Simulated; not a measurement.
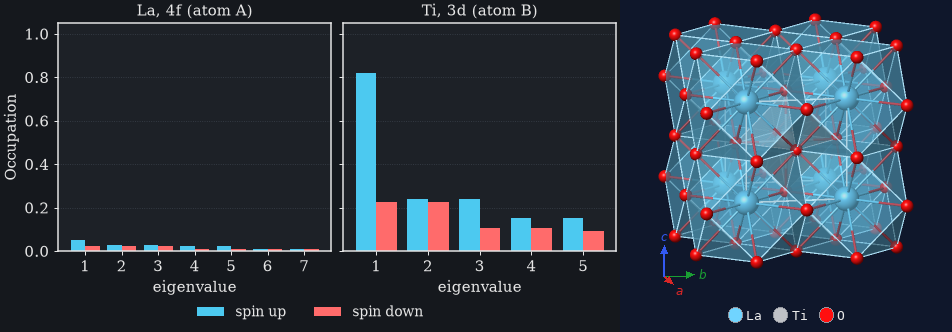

Eigenvalues of the local occupation matrix of the f shell, one panel for each unlike atom (Löwdin-orthogonalised atomic projectors). The structure is drawn too.

The input:

```
crystal:
  lattice:
    - [3.994370198, 0.0, 0.0]
    - [0.0, 3.994370198, 0.0]
    - [0.0, 0.0, 3.994370198]
  atoms:
    - { symbol: La, position: [0.0, 0.0, 0.0] }
    - { symbol: Ti, position: [0.5, 0.5, 0.5], spin: 0.5 }
    - { symbol: O, position: [0.0, 0.5, 0.5] }
    - { symbol: O, position: [0.5, 0.5, 0.0] }
    - { symbol: O, position: [0.5, 0.0, 0.5] }
basis:
  ecutwfc: 420
  ecutrho_ratio: 4
kpoints:
  mp_grid: { grid: [4, 4, 4] }
hamiltonian:
  xc: pbe
  hubbard: { sites: [{ species: Ti, l: d, u_eff: 3.0 }] }
scf:
  occupations: { method: gaussian, width: 0.05 }
output:
  forces: true
  stress: true
  eigenvalues: true
  populations: true
  hubbard: { sites: [{ species: La, l: f }, { species: Ti, l: d }] }
magnetization:
  spin_polarized: true
```

Run as:
```bash
dft run input.yaml --threads 4 --pin off --max-ram 8192MiB --backend cpu --events-out ev --progress --plain --runs-dir out
```

> What configuration do these occupations show?

Counting eigenvalues over 0.6 as filled, La (atom A) has 0 filled f states (f⁰), 0 up and 0 down; the eigenvalues sum to 0.3; Ti (atom B) has 1 filled d state (d¹), 1 up and 0 down; the eigenvalues sum to 2.4. The small eigenvalues come from mixing with neighbours' orbitals.

The k mesh is coarse for this system. Open shells can settle in several states, and this one need not be the lowest.

A run of the PBE+U single point behind this (5 atoms in its input) took 73 s on 4 threads of AMD EPYC (Zen 3), with a peak memory of 0.63 GiB. The host was shared, so the time is rough. The program was a development build.
